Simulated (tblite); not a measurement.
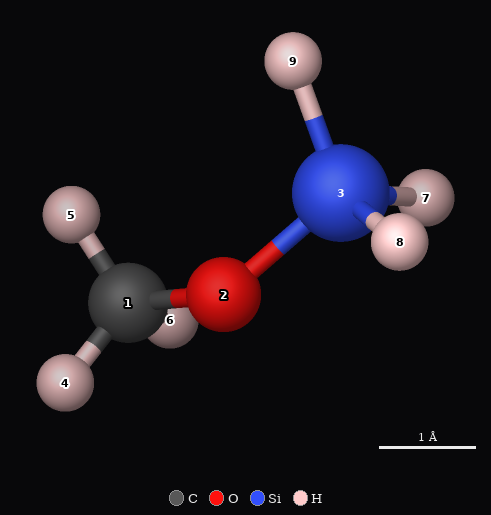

Figure 1. The structure (ball-and-stick view, seen at a tilt; atoms are numbered from 1 in the order of the input). Bond lengths as drawn: C–H 1.09 Å, C–O 1.39 Å, H–Si 1.45 to 1.47 Å and O–Si 1.62 Å.

Frequency calculation of CH6OSi

System: CH6OSi (2171-96-2), SMILES CO[SiH3].
Method: GFN2-xTB harmonic vibrations, gas phase (tblite 0.8.0).

Input
```
{"job": {"kind": "ir", "xc": "GFN2-xTB", "basis": "xTB"}, "charge": 0, "multiplicity": 1}
C      1.359986    -0.204492     0.063204
O      0.121813    -0.290343    -0.568549
Si    -1.336815     0.178030    -0.039974
H      2.115103    -0.608642    -0.612846
H      1.610321     0.833440     0.297932
H      1.365397    -0.782231     0.991075
H     -1.708746    -0.515425     1.197970
H     -2.133069    -0.216812    -1.188265
H     -1.366866     1.618463     0.236332
```

The first line tells a small driver script what to run in tblite; the rest is the geometry in Å.

Launch command:
```bash
OMP_NUM_THREADS=1 python <driver script> task.json out
```

Log
```
mode    cm-1     km/mol
  1      98.4      0.35
  2     162.0      1.86
  3     229.2      7.29
  4     599.8     73.94
  5     626.8     70.01
  6     745.8    232.58
  7     764.1     59.68
  8     807.0    291.34
  9     842.7    291.60
 10    1134.3      1.53
 11    1141.0     41.23
 12    1167.0    166.15
 13    1420.6      0.01
 14    1486.3      4.47
 15    1489.3      1.96
 16    2206.8    418.77
 17    2242.0    198.68
 18    2360.1    256.80
 19    2943.5     43.61
 20    2956.7     41.47
 21    2987.7     27.74
ZPE 169.934  H(298)-E 186.653  G(298)-E 98.042 kJ/mol  S 297.20 J/(mol K)
```

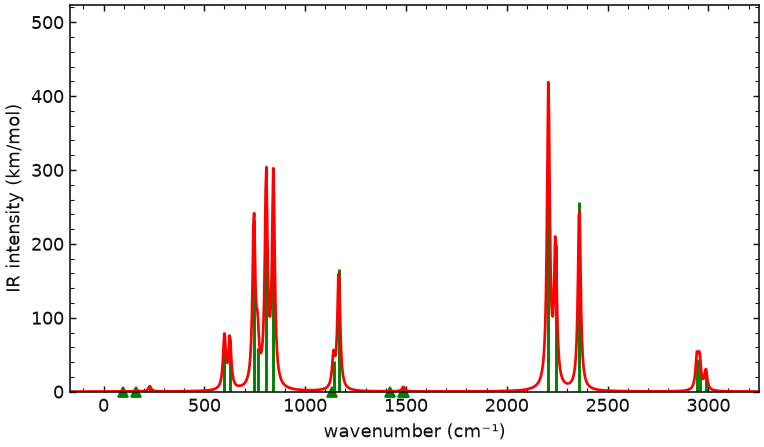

Figure 2. Harmonic infrared spectrum, unscaled: sticks (degenerate modes added up, dark ones marked on the axis) with a Lorentzian envelope of 16 cm⁻¹ full width, scaled to the tallest stick. 21 modes from 98 to 2988 cm⁻¹, none imaginary. The strongest line is at 2207 cm⁻¹ (419 km/mol).

Key numbers

| quantity | value |
| --- | --- |
| outcome | converged |
| total energy | −300.4070 eV |
| zero-point energy | 40.6150 kcal/mol |
| hardware | 1 CPU thread, shared host |
| peak memory | 0.19 GiB |

Cost: the GFN2-xTB harmonic vibrations run behind this (9 atoms in its input) took 0.21 s (wall time) on one thread of AMD EPYC 7B13. The machine was shared, so the time is rough.
